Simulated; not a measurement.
# Band edges and screening of honeycombs capped by Cl and Cl

How do lattice constant, gap, band edges against the vacuum and out-of-plane screening change with the backbone?

How it was computed: unnamed code, plane waves with PAW datasets (the program's set soft_2), PBE with D3(BJ) or D4 dispersion as listed, spin-polarised where a moment is listed. Cell and atoms are relaxed, then single points with 18 Å of vacuum and a dipole correction give the bands along the symmetry path and the vacuum levels; the slope of the dipole p over the fields up to 0.1 V/Å along the normal (atoms held, so electronic screening alone; stronger fields, where run, are left out of the fit) is quoted as p/(ε₀AE), the thickness of a perfect conductor with the same dipole.

The runs side by side:

```tsv
layer	upper / lower face	dispersion	moment (μB a cell)	a (Å)	gap (eV)	ionisation energy (eV)	affinity (eV)	work function (eV)	vacuum step (eV)	outer atoms apart (Å)	equivalent conductor (Å)
Cl-CC-Cl chair	Cl / Cl	D3	-	2.90	1.51	3.85	2.35	-	0.00	4.01	5.46
Cl-SiC-Cl chair	Cl / Cl	D3	-	3.25	2.24	5.60	3.37	-	+0.18	4.42	5.60
Cl-GaAs-Cl chair	Cl / Cl	D3	-	4.12	0.94	6.98	6.04	-	+0.94	5.08	5.77
Cl-GeGe-Cl chair	Cl / Cl	D3	-	4.15	0.17	6.17	6.01	-	0.00	5.05	5.73
Cl-SnSn-Cl chair	Cl / Cl	D3	-	4.86	none	-	-	6.40	0.00	5.43	5.61
```

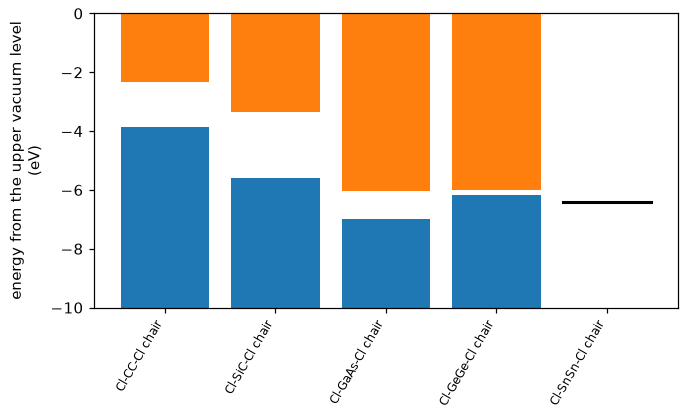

Valence bands (blue), conduction bands (orange) and Fermi levels of gapless layers (black) against the vacuum level above the layer.

What this shows: The rows are sorted by lattice constant, from 2.90 Å (Cl-CC-Cl chair) to 4.86 Å (Cl-SnSn-Cl chair). 4 of the 5 layers have a gap over 0.05 eV, from 0.17 eV (Cl-GeGe-Cl chair) to 2.24 eV (Cl-SiC-Cl chair). The equivalent conductor thickness less the distance between the outer atoms runs from +0.2 to +1.5 Å. Ionisation energies on the upper face run from 3.85 eV (Cl-CC-Cl chair) to 6.98 eV (Cl-GaAs-Cl chair). Layers without a mirror or inversion between their faces carry a dipole and a step between the vacuum levels, largest in Cl-GaAs-Cl chair, 0.94 eV.

What the numbers leave out: PBE gaps usually lie under quasiparticle gaps, and spin-orbit coupling and excitons are left out. The layers are built from prototypes, and no phonons were run to test their stability; OH-capped layers and open-shell layers run without spin are not listed. Edges and work functions are for the upper face; the vacuum step is the upper vacuum level less the lower. In the names of the capped layers the first cap sits on the first backbone element, on the upper face. The table is a selection: not every member that was run is listed.

Wall times in the study that this comes from, which may hold more runs than are used here (4 atoms, cutoff 420 eV):

| run | level | formula | k-mesh | hardware | runs | wall time |
| --- | --- | --- | --- | --- | --- | --- |
| cell relaxation | PBE-D3(BJ) | CCl; SiCCl2 | 12×12×1 to 18×18×1 | 2 threads of Intel Xeon Platinum 8488C (Sapphire Rapids), shared host | 2 | 42 to 44 s each |
| SCF, bands and DOS | PBE-D3(BJ) | CCl; SiCCl2 | 18×18×1 to 24×24×1 | 2 threads of Intel Xeon Platinum 8488C (Sapphire Rapids), shared host | 3 | 9.2 to 39 s each |
| SCF and bands | PBE-D3(BJ) | CCl; SiCCl2 | 18×18×1 to 24×24×1 | 2 threads of Intel Xeon Platinum 8488C (Sapphire Rapids), shared host | 6 | 9.6 to 13 s each |
| relaxation of atoms | PBE-D3(BJ) | SiCCl2 | 12×12×1 | 2 threads of Intel Xeon Platinum 8488C (Sapphire Rapids), shared host | 2 | 10 to 12 s each |
| cell relaxation | PBE-D3(BJ) | GaAsCl2 | 12×12×1 | 2 threads of Arm Neoverse N1, shared host | 1 | 4.3 min |
| SCF, bands and DOS | PBE-D3(BJ) | GaAsCl2 | 12×12×1 | 2 threads of Arm Neoverse N1, shared host | 2 | 97 s to 2 min each |
| SCF and bands | PBE-D3(BJ) | GaAsCl2 | 12×12×1 | 2 threads of Arm Neoverse N1, overloaded host | 4 | 74 to 89 s each |
| SCF and bands | PBE, spin-orbit | GaAsCl2 | 12×12×1 | 2 threads of Arm Neoverse N1, shared host | 2 | 5.4 to 7.1 min each |
| cell relaxation | PBE-D3(BJ) | GeCl | 12×12×1 | 4 threads of Arm Neoverse V2, shared host | 1 | 23 s |
| SCF, bands and DOS | PBE-D3(BJ) | GeCl | 12×12×1 | 4 threads of Arm Neoverse V2, shared host | 2 | 19 to 20 s each |
| SCF and bands | PBE-D3(BJ) | GeCl | 12×12×1 | 4 threads of Arm Neoverse V2, shared host | 4 | 9.5 to 9.9 s each |
| relaxation of atoms | PBE-D3(BJ) | GeCl | 12×12×1 | 4 threads of Arm Neoverse V2, shared host | 2 | 13 s each |
| SCF and bands | PBE, spin-orbit | GeCl | 12×12×1 | 4 threads of Arm Neoverse V2, shared host | 2 | 51 to 67 s each |
| cell relaxation | PBE-D3(BJ) | SnCl | 12×12×1 | 2 threads of AMD EPYC 9R14 (Zen 4), shared host | 1 | 45 s |
| SCF, bands and DOS | PBE-D3(BJ) | SnCl | 12×12×1 | 2 threads of AMD EPYC 9R14 (Zen 4), shared host | 1 | 14 s |
| SCF and bands | PBE-D3(BJ) | SnCl | 12×12×1 | 2 threads of AMD EPYC 9R14 (Zen 4), shared host | 2 | 14 s each |

[Logs are printed without paths, hosts, clocks, repeated set-up lines and the standing remarks that a program may print on its own settings, such as how far it seeks lower states.]
